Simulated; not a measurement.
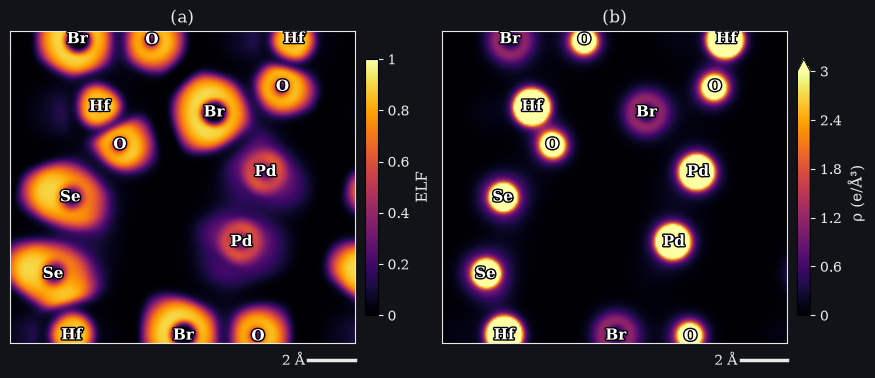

The picture shows: Hf2Pd2Se2Br2O3. (a) electron localisation function; (b) valence pseudo-density on the (010) plane of the conventional cell.

Space group Cm; a generated structure, not necessarily the stable one; changed on purpose from its base cell (volume × 0.94, shape and atoms relaxed).

Method: DFT PBE, scalar-relativistic, plane waves, PAW.

In a PAW calculation such maps are meaningful between the atoms, not at the nuclei.

Input file:

```
crystal:
  lattice:
    - [7.311118108, -1.6913036019, -0.1183454946]
    - [7.311118108, 1.6913036019, -0.1183454946]
    - [-4.0027259355, 0.0, 12.6247736543]
  atoms:
    - { symbol: Hf, position: [0.0566203176, 0.0566203176, 0.9414828752] }
    - { symbol: Hf, position: [0.3935701557, 0.3935701557, 0.7156293173] }
    - { symbol: Pd, position: [0.8242356212, 0.8242356212, 0.4923948447] }
    - { symbol: Pd, position: [0.6770934693, 0.6770934693, 0.2577887381] }
    - { symbol: Se, position: [0.0740980646, 0.0740980646, 0.1533272439] }
    - { symbol: Se, position: [0.2090523469, 0.2090523469, 0.4111098976] }
    - { symbol: Br, position: [0.4071183599, 0.4071183599, 0.9490547056] }
    - { symbol: Br, position: [0.7462876104, 0.7462876104, 0.7047720402] }
    - { symbol: O, position: [0.4091309105, 0.4091309105, 0.5819382895] }
    - { symbol: O, position: [0.6199378333, 0.6199378333, 0.9338047176] }
    - { symbol: O, position: [0.9711633107, 0.9711633107, 0.7801193302] }
basis:
  ecutwfc: 420
kpoints:
  mp_grid: { grid: [8, 8, 2] }
hamiltonian:
  xc: pbe
scf:
  occupations: { method: gaussian, width: 0.02 }
output:
  forces: true
  stress: true
  eigenvalues: true
  write_density: true
  write_potential: true
  elf: true
  volumetric_format: npy
relax:
  adjacent_minimum: "off"
  f_tol: 0.01
  max_steps: 30
  cell: { stress_tol: 0.1, fix: [volume] }
```

Launched as:

```sh
dft run input.yaml --threads 5 --pin off --max-ram 17920MiB --backend cpu --events-out ev --progress --plain --runs-dir out
```

Below, planes, directions and counts refer to the conventional cell (a = 14.19 Å, b = 3.42 Å, c = 13.60 Å, α = 90.00°, β = 109.69°, γ = 90.00°).

The fields are those of the relaxed geometry.

> What does the map show?

Atoms in the plane: Hf, Pd, Se, Br and O.
Hf–O (1.88 Å): ρ at the midpoint is about 1.4 e/Å³, with its minimum of 1.3 e/Å³ about 1.0 Å from Hf; the ELF peaks at about 0.80 in the valence shell of O, 0.6 Å from its nucleus, and drops to about 0.30 between the two atoms: no shared electron pair shows on this line.
Hf–Se (2.77 Å): the density is about 0.38 e/Å³ at the midpoint; the ELF is about 0.60 at the midpoint.
The density dies away to nearly zero in the voids.
The features right at Hf and Pd lie inside the PAW spheres, where the map follows smoothed inner orbitals and isn't to be read closely.

> Does the calculation make it a metal, or give it a gap?

It is gapped, with a Kohn–Sham gap of 0.85 eV on the k-point mesh, an upper bound to the gap of this method.

The PBE fixed-volume relaxation behind this (11 atoms in its input) took 2.2 min of wall time on 5 threads of AMD EPYC 9R45 (Zen 5), with a peak memory of 1.6 GiB. The host was shared with other jobs. The program was a development build.
